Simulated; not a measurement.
## Run report: CH7BSi2 (charge −1), geometry relaxation

- system: CH7BSi2, charge −1, multiplicity 2
- method: B3LYP/def2-SVP, UKS

The geometry comes from this level: PBE0-D4/def2-TZVP.

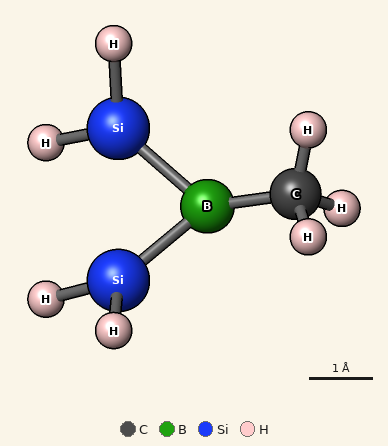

Fig. 1: The starting structure (ball-and-stick view, seen at a tilt). Bond lengths as drawn: B–C 1.57 Å, B–Si 1.91 Å, C–H 1.09 to 1.10 Å and H–Si 1.48 to 1.49 Å.

### Summary

```json
{"quantity": "outcome", "value": "converged"}
{"quantity": "total energy", "value": "−645.924604 hartree"}
{"quantity": "basis functions", "value": "99"}
{"quantity": "largest force", "value": "0.005 eV/Å"}
{"quantity": "⟨S²⟩", "value": "0.754"}
{"quantity": "SCF solution under orbital rotations", "value": "stable"}
{"quantity": "hardware", "value": "1 thread of Arm Neoverse V1, 24 GiB of memory available, shared host"}
{"quantity": "wall time", "value": "91 s"}
{"quantity": "peak memory", "value": "0.28 GiB"}
```

### Input
```yaml
crystal:
  periodic: [false, false, false]
  atoms:
    - symbol: C
      position_ang: [-0.263900, 1.793500, 0.099500]
    - symbol: B
      position_ang: [-0.450600, 0.243000, -0.016600]
    - symbol: Si
      position_ang: [0.018800, -1.148600, 1.199400]
    - symbol: Si
      position_ang: [0.210300, -0.982900, -1.318800]
    - symbol: H
      position_ang: [0.165600, 2.121800, 1.048800]
    - symbol: H
      position_ang: [-1.271300, 2.229100, 0.051100]
    - symbol: H
      position_ang: [0.301000, 2.238000, -0.723000]
    - symbol: H
      position_ang: [-0.479200, -2.541300, 1.107000]
    - symbol: H
      position_ang: [0.876900, -0.975400, 2.403900]
    - symbol: H
      position_ang: [1.239000, -0.662800, -2.346600]
    - symbol: H
      position_ang: [-0.281200, -2.371200, -1.484200]
basis:
  gaussian:
    orbitals: def2-SVP
total_charge: -1
magnetization:
  spin_polarized: true
  initial_magnetization: 1
hamiltonian:
  xc: {name: B3LYP}
relax: {}
```

Command:
```bash
dft run in.yaml --threads 1 --pin off --max-ram 3480MiB --events-out events.jsonl --progress --plain --runs-dir runs
```

### The program's output
```
The last accepted step is kept in runs//last_step.txt (removed where the run ends without a failure and the disk answers)
Functional definition: B3LYP
  name "B3LYP"
  parameter a0 = 0.2
  parameter ax = 0.72
  parameter ac = 0.81
  exchange = (1 - a0 - ax)*slater_x + ax*b88_x + a0*exact_x
  correlation = (1 - ac)*vwn_rpa_c + ac*lyp_c
1060 factors; integrals over basis functions are off by at most 3.5e-4 eV
mean field evaluation 1: about -17571.2866 eV, gradient 2.6e1 eV
mean field evaluation 2: about -17562.2131 eV, gradient 4.2e1 eV
mean field evaluation 4: about -17575.2684 eV, gradient 2.4e0 eV
mean field evaluation 8: about -17575.3219 eV, gradient 1.4e-1 eV
mean field evaluation 16: about -17575.3222 eV, gradient 1.4e-4 eV
mean field evaluation 32: about -17575.2017 eV, gradient 6.8e-1 eV
mean field -17575.32223816 eV, -645.8811792713 hartree, gradient 1.1e-6 eV, S^2 0.754752; 3 other end points of the search recorded, 0 dependent functions left out
the calculation of the forces begins
reference -17575.32252699 eV, -645.8811898853 hartree; 24, 23 occupied and 75, 76 virtual orbitals, 1060 factors
relax step   1: F+E_penalty+E_count = -17575.32223816 eV  Δ(F+E_penalty+E_count) = +0.000e0 eV  max|allowed force component| = 7.721e-1 eV/Å  Δτ_max = 0.0000 Å  (114 SCF iters, accepted)
these checks for a lower state are left out or cut short: starts, cluster_reference, orbital_swaps, neighbouring_geometries, increment
1060 factors; integrals over basis functions are off by at most 3.8e-4 eV
mean field -17575.86516005 eV, -645.9011312826 hartree, gradient 2.7e-5 eV, S^2 0.755421; 0 other end points of the search recorded, 0 dependent functions left out
the calculation of the forces begins
reference -17575.86545287 eV, -645.9011420436 hartree; 24, 23 occupied and 75, 76 virtual orbitals, 1060 factors
relax step   2: F+E_penalty+E_count = -17575.86516005 eV  Δ(F+E_penalty+E_count) = -5.429e-1 eV  max|allowed force component| = 5.600e-1 eV/Å  Δτ_max = 0.1962 Å  (32 SCF iters, accepted)
these checks for a lower state are left out or cut short: starts, cluster_reference, orbital_swaps, neighbouring_geometries, increment
1060 factors; integrals over basis functions are off by at most 4.3e-4 eV
mean field -17576.15485843 eV, -645.9117775015 hartree, gradient 1.7e-5 eV, S^2 0.755957; 0 other end points of the search recorded, 0 dependent functions left out
the calculation of the forces begins
reference -17576.15515551 eV, -645.9117884190 hartree; 24, 23 occupied and 75, 76 virtual orbitals, 1060 factors
relax step   3: F+E_penalty+E_count = -17576.15485843 eV  Δ(F+E_penalty+E_count) = -2.897e-1 eV  max|allowed force component| = 6.802e-1 eV/Å  Δτ_max = 0.1928 Å  (36 SCF iters, accepted)
these checks for a lower state are left out or cut short: starts, cluster_reference, orbital_swaps, neighbouring_geometries, increment
1060 factors; integrals over basis functions are off by at most 4.2e-4 eV
mean field evaluation 64: about -17576.3323 eV, gradient 2.1e-5 eV
mean field -17576.33230184 eV, -645.9182984267 hartree, gradient 2.1e-5 eV, S^2 0.755384; 0 other end points of the search recorded, 0 dependent functions left out
the calculation of the forces begins
reference -17576.33260011 eV, -645.9183093878 hartree; 24, 23 occupied and 75, 76 virtual orbitals, 1060 factors
relax step   4: F+E_penalty+E_count = -17576.33230184 eV  Δ(F+E_penalty+E_count) = -1.774e-1 eV  max|allowed force component| = 2.718e-1 eV/Å  Δτ_max = 0.1999 Å  (32 SCF iters, accepted)
these checks for a lower state are left out or cut short: starts, cluster_reference, orbital_swaps, neighbouring_geometries, increment
1060 factors; integrals over basis functions are off by at most 4.0e-4 eV
mean field -17576.43872656 eV, -645.9222094632 hartree, gradient 2.0e-5 eV, S^2 0.754567; 0 other end points of the search recorded, 0 dependent functions left out
the calculation of the forces begins
reference -17576.43902843 eV, -645.9222205564 hartree; 24, 23 occupied and 75, 76 virtual orbitals, 1060 factors
relax step   5: F+E_penalty+E_count = -17576.43872656 eV  Δ(F+E_penalty+E_count) = -1.064e-1 eV  max|allowed force component| = 4.176e-1 eV/Å  Δτ_max = 0.1998 Å  (31 SCF iters, accepted)
these checks for a lower state are left out or cut short: starts, cluster_reference, orbital_swaps, neighbouring_geometries, increment
1060 factors; integrals over basis functions are off by at most 4.2e-4 eV
mean field -17576.49722521 eV, -645.9243592486 hartree, gradient 1.5e-5 eV, S^2 0.754188; 0 other end points of the search recorded, 0 dependent functions left out
the calculation of the forces begins
reference -17576.49752893 eV, -645.9243704102 hartree; 24, 23 occupied and 75, 76 virtual orbitals, 1060 factors
relax step   6: F+E_penalty+E_count = -17576.49722521 eV  Δ(F+E_penalty+E_count) = -5.850e-2 eV  max|allowed force component| = 1.362e-1 eV/Å  Δτ_max = 0.2000 Å  (30 SCF iters, accepted)
these checks for a lower state are left out or cut short: starts, cluster_reference, orbital_swaps, neighbouring_geometries, increment
1060 factors; integrals over basis functions are off by at most 4.4e-4 eV
mean field -17576.50107999 eV, -645.9245009092 hartree, gradient 2.0e-5 eV, S^2 0.754156; 0 other end points of the search recorded, 0 dependent functions left out
the calculation of the forces begins
reference -17576.50138233 eV, -645.9245120202 hartree; 24, 23 occupied and 75, 76 virtual orbitals, 1060 factors
relax step   7: F+E_penalty+E_count = -17576.50107999 eV  Δ(F+E_penalty+E_count) = -3.855e-3 eV  max|allowed force component| = 9.561e-2 eV/Å  Δτ_max = 0.0811 Å  (31 SCF iters, accepted)
these checks for a lower state are left out or cut short: starts, cluster_reference, orbital_swaps, neighbouring_geometries, increment
1060 factors; integrals over basis functions are off by at most 4.3e-4 eV
mean field -17576.50345383 eV, -645.9245881462 hartree, gradient 7.3e-5 eV, S^2 0.754138; 0 other end points of the search recorded, 0 dependent functions left out
the calculation of the forces begins
reference -17576.50375578 eV, -645.9245992428 hartree; 24, 23 occupied and 75, 76 virtual orbitals, 1060 factors
relax step   8: F+E_penalty+E_count = -17576.50345383 eV  Δ(F+E_penalty+E_count) = -2.374e-3 eV  max|allowed force component| = 3.936e-2 eV/Å  Δτ_max = 0.0316 Å  (29 SCF iters, accepted)
these checks for a lower state are left out or cut short: starts, cluster_reference, orbital_swaps, neighbouring_geometries, increment
1060 factors; integrals over basis functions are off by at most 4.3e-4 eV
mean field evaluation 96: about -17576.5036 eV, gradient 2.3e-5 eV
mean field -17576.50358016 eV, -645.9245927890 hartree, gradient 2.3e-5 eV, S^2 0.754139; 0 other end points of the search recorded, 0 dependent functions left out
the calculation of the forces begins
reference -17576.50388217 eV, -645.9246038874 hartree; 24, 23 occupied and 75, 76 virtual orbitals, 1060 factors
relax step   9: F+E_penalty+E_count = -17576.50358016 eV  Δ(F+E_penalty+E_count) = -1.263e-4 eV  max|allowed force component| = 4.566e-3 eV/Å  Δτ_max = 0.0063 Å  (26 SCF iters, accepted)
```

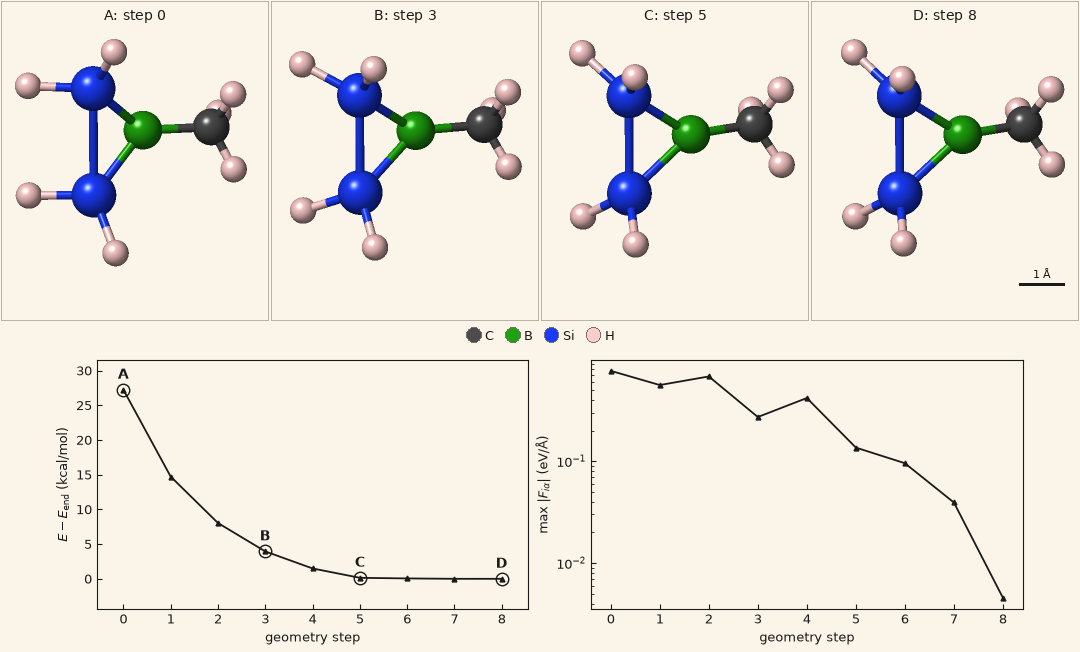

Fig. 2: Frames of the relaxation (ball-and-stick view, seen at a tilt) above the curves, on which the letters mark them (the first geometry is step 0 here and step 1 in the log).

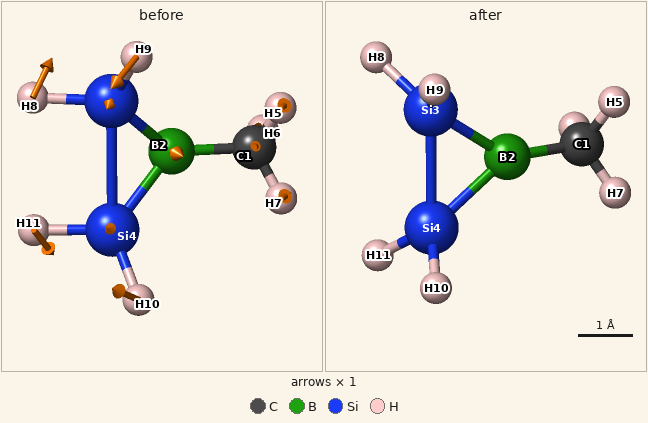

Fig. 3: Before (left) and after (right) the relaxation, at one scale (ball-and-stick view, seen at a tilt). The orange arrows give the displacements, at true length. The largest moves after the best rigid fit, 0.93 Å, are those of H9 and H10. Largest moves by element: H 0.93 Å, B 0.42 Å, Si 0.25 Å, C 0.21 Å. Among the contacts that change: Si3–Si4 2.531 → 2.320 Å, B2–Si3 1.907 → 1.981 Å, Si3–H8 1.482 → 1.522 Å, Si3–H9 1.489 → 1.521 Å. Among the angles that change: Si3–Si4–H11 91.4° → 121.1°, Si3–Si4–H10 138.9° → 121.4°, C1–B2–Si3 130.2° → 144.1°. Over 8 geometry steps the energy falls by 27.2 kcal/mol. Largest force component: 0.77 eV/Å at the start, 0.0046 eV/Å at the end. (Atoms are counted from 1 in the order of the input.)

```
1060 factors; integrals over basis functions are off by at most 4.3e-4 eV
mean field -17576.50358016 eV, -645.9245927890 hartree, gradient 2.3e-5 eV, S^2 0.754139; 1 other end points of the search recorded, 0 dependent functions left out
the calculation of the forces begins
reference -17576.50388217 eV, -645.9246038874 hartree; 24, 23 occupied and 75, 76 virtual orbitals, 1060 factors
Total energy: -17576.50388217 eV, -645.9246038874 hartree
Atom 0 at    -0.451039     1.908732     0.092877 Å, force    -0.001205     0.001929     0.001022 eV/Å
Atom 1 at    -0.047746     0.364257     0.022887 Å, force    -0.001447    -0.000989     0.000102 eV/Å
Atom 2 at     0.213666    -1.277602     1.100502 Å, force     0.001501    -0.000314    -0.002370 eV/Å
Atom 3 at     0.386735    -1.125917    -1.208338 Å, force     0.001839     0.000742     0.000480 eV/Å
Atom 4 at    -0.155477     2.389364     1.045933 Å, force    -0.002227    -0.001960    -0.004518 eV/Å
Atom 5 at    -1.549304     2.051645     0.009137 Å, force     0.004566     0.000869     0.000636 eV/Å
Atom 6 at    -0.005623     2.507883    -0.725272 Å, force    -0.002501    -0.001831     0.003340 eV/Å
Atom 7 at    -0.879778    -2.111269     1.753784 Å, force    -0.000247     0.002802    -0.000364 eV/Å
Atom 8 at     1.426579    -1.582041     1.966562 Å, force    -0.000129    -0.001189     0.001964 eV/Å
Atom 9 at     1.717470    -1.326817    -1.917365 Å, force     0.000056    -0.000976    -0.001626 eV/Å
Atom 10 at    -0.590083    -1.855035    -2.120207 Å, force    -0.000206     0.000915     0.001334 eV/Å
Dipole moment:    -0.081543     0.281514     0.012183 e Å
```

### Trajectory as extended XYZ (Å, eV, eV/Å), 9 frames, from step=1 to step=9
```
11
Properties=species:S:1:pos:R:3:forces:R:3 step=1 energy=-17575.32224
C    -0.2639    1.7935    0.0995   -0.7721   0.2922  -0.0374
B    -0.4506    0.2430   -0.0166   -0.5905  -0.1939  -0.0546
Si    0.0188   -1.1486    1.1994    0.2969   0.1107  -0.6836
Si    0.2103   -0.9829   -1.3188    0.1907   0.0151   0.7276
H     0.1656    2.1218    1.0488    0.2560   0.1824   0.3187
H    -1.2713    2.2291    0.0511   -0.3096   0.6290   0.0175
H     0.3010    2.2380   -0.7230    0.3012   0.2217  -0.2523
H    -0.4792   -2.5413    1.1070   -0.3382  -0.3644   0.5324
H     0.8769   -0.9754    2.4039    0.5881  -0.3195   0.2835
H     1.2390   -0.6628   -2.3466    0.6278  -0.2859  -0.2315
H    -0.2812   -2.3712   -1.4842   -0.2504  -0.2874  -0.6201
11
Properties=species:S:1:pos:R:3:forces:R:3 step=2 energy=-17575.86516
C    -0.3430    1.8256    0.0956   -0.3440   0.2360  -0.0099
B    -0.5107    0.2455   -0.0209   -0.2409   0.3427   0.0042
Si    0.0727   -1.1572    1.1721    0.1912  -0.4978  -0.4854
Si    0.2598   -0.9955   -1.2849    0.1209  -0.5600   0.4403
H     0.1330    2.1358    1.0415   -0.0019   0.0630   0.0900
H    -1.3218    2.3485    0.0551   -0.0134   0.1641   0.0097
H     0.2676    2.2513   -0.7189    0.0116   0.0746  -0.0809
H    -0.5684   -2.5296    1.2754   -0.1127   0.1628   0.3311
H     1.0343   -1.0741    2.3409    0.2346  -0.0887  -0.1004
H     1.3861   -0.7705   -2.2741    0.2177  -0.1035   0.1218
H    -0.3442   -2.3367   -1.6612   -0.0631   0.2068  -0.3204
11
Properties=species:S:1:pos:R:3:forces:R:3 step=3 energy=-17576.15486
C    -0.3980    1.8591    0.0936   -0.0971   0.0814  -0.0020
B    -0.5324    0.2578   -0.0218    0.2126   0.3533   0.0386
Si    0.1439   -1.2151    1.0883   -0.2851  -0.6305   0.5664
Si    0.3183   -1.0647   -1.1994   -0.1917  -0.5496  -0.6802
H     0.0919    2.1669    1.0402   -0.1090  -0.0025  -0.0292
H    -1.3642    2.4117    0.0559    0.0413  -0.0587  -0.0007
H     0.2265    2.2824   -0.7198   -0.1123  -0.0055   0.0121
H    -0.6694   -2.4938    1.4354    0.2025   0.4636   0.0986
H     1.1685   -1.1341    2.2174    0.0789  -0.0486  -0.1972
H     1.5007   -0.8475   -2.1406    0.0491  -0.0745   0.1989
H    -0.4205   -2.2794   -1.8287    0.2109   0.4717  -0.0052
11
Properties=species:S:1:pos:R:3:forces:R:3 step=4 energy=-17576.33230
C    -0.4264    1.9034    0.0949    0.0015   0.1393   0.0056
B    -0.4013    0.2975   -0.0107    0.2718  -0.0315   0.0258
Si    0.1621   -1.2608    1.0904   -0.1461  -0.0051   0.1347
Si    0.3371   -1.1112   -1.2059   -0.1214   0.0189  -0.1527
H     0.0191    2.2727    1.0436   -0.0798  -0.0888  -0.0661
H    -1.4365    2.3705    0.0479    0.0040  -0.1456  -0.0098
H     0.1553    2.3898   -0.7175   -0.0873  -0.0913   0.0393
H    -0.7233   -2.4173    1.5325   -0.0798   0.1013   0.1023
H     1.2592   -1.2919    2.1383    0.1578  -0.0004  -0.0680
H     1.5801   -1.0173   -2.0713    0.1446  -0.0116   0.0897
H    -0.4600   -2.1922   -1.9218   -0.0652   0.1148  -0.1007
11
Properties=species:S:1:pos:R:3:forces:R:3 step=5 energy=-17576.43873
C    -0.4472    1.8931    0.0919    0.0423   0.0171   0.0073
B    -0.3083    0.2924   -0.0021    0.1526   0.4176   0.0344
Si    0.1798   -1.2722    1.0972   -0.1228  -0.1283   0.0379
Si    0.3557   -1.1202   -1.2099   -0.1148  -0.1212  -0.0742
H    -0.0326    2.2939    1.0396   -0.0671  -0.0413  -0.0135
H    -1.4905    2.2757    0.0372    0.0155  -0.1118  -0.0069
H     0.1026    2.4099   -0.7213   -0.0695  -0.0455  -0.0013
H    -0.8124   -2.2870    1.6491    0.0629   0.0389   0.0807
H     1.3735   -1.3801    2.0324    0.0141  -0.0367  -0.0089
H     1.6777   -1.1191   -1.9604    0.0130  -0.0354   0.0073
H    -0.5328   -2.0431   -2.0332    0.0739   0.0465  -0.0628
11
Properties=species:S:1:pos:R:3:forces:R:3 step=6 energy=-17576.49722
C    -0.4531    1.9109    0.0955    0.0873  -0.0613  -0.0338
B    -0.1150    0.3431    0.0062    0.0049   0.1362   0.0523
Si    0.2037   -1.2824    1.0961   -0.0205   0.0093   0.0266
Si    0.3817   -1.1383   -1.2130   -0.0175   0.0279  -0.0205
H    -0.1134    2.3671    1.0479   -0.0416  -0.0425  -0.0379
H    -1.5424    2.1208    0.0282    0.0310  -0.0365  -0.0004
H     0.0201    2.4945   -0.7210   -0.0524  -0.0343   0.0275
H    -0.8626   -2.1581    1.7404   -0.0054   0.0089  -0.0119
H     1.4047   -1.5219    2.0005    0.0149  -0.0059  -0.0370
H     1.7087   -1.2752   -1.9467    0.0062  -0.0109   0.0326
H    -0.5670   -1.9173   -2.1135   -0.0068   0.0090   0.0025
11
Properties=species:S:1:pos:R:3:forces:R:3 step=7 energy=-17576.50108
C    -0.4512    1.9089    0.0855   -0.0256   0.0484   0.0820
B    -0.0727    0.3576    0.0413    0.0271   0.0370  -0.0956
Si    0.2108   -1.2874    1.1061   -0.0098   0.0055  -0.0254
Si    0.3810   -1.1158   -1.2020    0.0080  -0.0565  -0.0033
H    -0.1450    2.3981    1.0300    0.0238   0.0194   0.0263
H    -1.5458    2.0775    0.0099   -0.0304  -0.0340  -0.0157
H    -0.0028    2.4946   -0.7409    0.0175  -0.0428   0.0002
H    -0.8734   -2.1411    1.7479    0.0083   0.0099   0.0190
H     1.4331   -1.5867    1.9609   -0.0151   0.0012   0.0161
H     1.7182   -1.3087   -1.9017   -0.0076   0.0086  -0.0050
H    -0.5866   -1.8538   -2.1165    0.0039   0.0034   0.0014
11
Properties=species:S:1:pos:R:3:forces:R:3 step=8 energy=-17576.50345
C    -0.4510    1.9089    0.0925    0.0226  -0.0212  -0.0005
B    -0.0497    0.3642    0.0236    0.0087  -0.0394  -0.0025
Si    0.2129   -1.2794    1.1003    0.0008   0.0253  -0.0053
Si    0.3863   -1.1264   -1.2082   -0.0039   0.0232   0.0119
H    -0.1534    2.3882    1.0451   -0.0087   0.0092   0.0003
H    -1.5487    2.0502    0.0086   -0.0124   0.0178   0.0010
H    -0.0038    2.5051   -0.7266   -0.0092   0.0065   0.0032
H    -0.8796   -2.1114    1.7569   -0.0048  -0.0033  -0.0031
H     1.4253   -1.5812    1.9677    0.0050  -0.0040   0.0020
H     1.7171   -1.3206   -1.9184    0.0028  -0.0093  -0.0038
H    -0.5899   -1.8544   -2.1209   -0.0009  -0.0047  -0.0031
11
Properties=species:S:1:pos:R:3:forces:R:3 step=9 energy=-17576.50358
C    -0.4510    1.9087    0.0929   -0.0012   0.0019   0.0010
B    -0.0477    0.3643    0.0229   -0.0014  -0.0010   0.0001
Si    0.2137   -1.2776    1.1005    0.0015  -0.0003  -0.0024
Si    0.3867   -1.1259   -1.2083    0.0018   0.0007   0.0005
H    -0.1555    2.3894    1.0459   -0.0022  -0.0020  -0.0045
H    -1.5493    2.0516    0.0091    0.0046   0.0009   0.0006
H    -0.0056    2.5079   -0.7253   -0.0025  -0.0018   0.0033
H    -0.8798   -2.1113    1.7538   -0.0002   0.0028  -0.0004
H     1.4266   -1.5820    1.9666   -0.0001  -0.0012   0.0020
H     1.7175   -1.3268   -1.9174    0.0001  -0.0010  -0.0016
H    -0.5901   -1.8550   -2.1202   -0.0002   0.0009   0.0013
```
